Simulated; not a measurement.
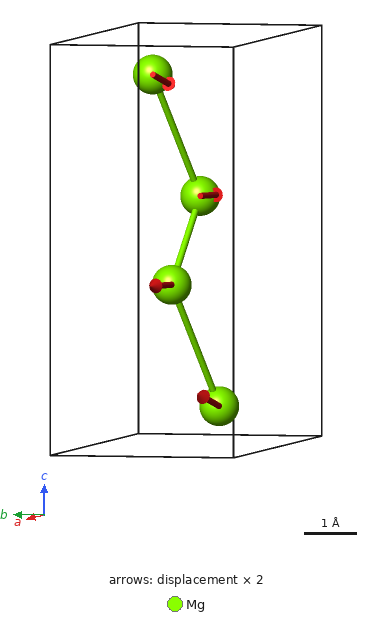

A relaxation of a crystal of Mg (built on the iodine_64 type) (coarse preliminary run). The starting structure is drawn; red arrows show the displacements (the part carried along by the change of the cell is left out), magnified 2 times.

The picture is a ball-and-stick view of the cell of the calculation, seen from a free direction.

Case: iodine type (Cmce, No. 64).

All numbers below come from an electronic-structure code, DFT PBE, scalar-relativistic, plane waves, PAW. Set-up: plane-wave cutoff 420 eV; k-point mesh 6 × 6 × 2; occupations gaussian; smearing width 0.1 eV; no spin polarisation; cell and atoms relaxed; force threshold 0.04 eV/Å; at most 70 steps.

Question: Describe the change and its energy.

Answer: The energy falls by 742 meV per atom in 7 accepted moves (8 points after the start). Largest force component: 2.8 eV/Å at the start, 0.0034 eV/Å at the end. The pressure goes from 7.33 to −0.08 GPa. At 1 point the geometry stayed and the basis and grid were re-selected for the new cell (energy shift of 0.6 meV per atom at most each time). The largest moves relative to the cell, 0.46 Å, are those of Mg atoms. Cell: a = b 3.568 → 3.273 Å (−8.3 %), c 8.025 → 8.639 Å (+7.6 %), γ 66.9° → 86.9°. Volume −1.7 %. Among the contacts that change: Mg–Mg 2.218 → 3.123 Å, Mg–Mg 3.663 → 3.210 Å, Mg–Mg 3.606 → 3.212 Å, Mg–Mg 3.568 → 3.273 Å. Among the angles between lasting bonds that change: Mg–Mg–Mg 105.2° → 87.6°, Mg–Mg–Mg 167.0° → 179.9°, Mg–Mg–Mg 169.5° → 180.0°. The space group (tolerance 0.01 Å) goes from Cmce (No. 64) to Fmmm (No. 69).

Limits of the set-up: the k-point mesh is coarse for a cell with partly filled bands.

The PBE cell relaxation behind this (4 atoms in its input) needed 20 s of wall time on one thread (processor not recorded). The program was a development build.
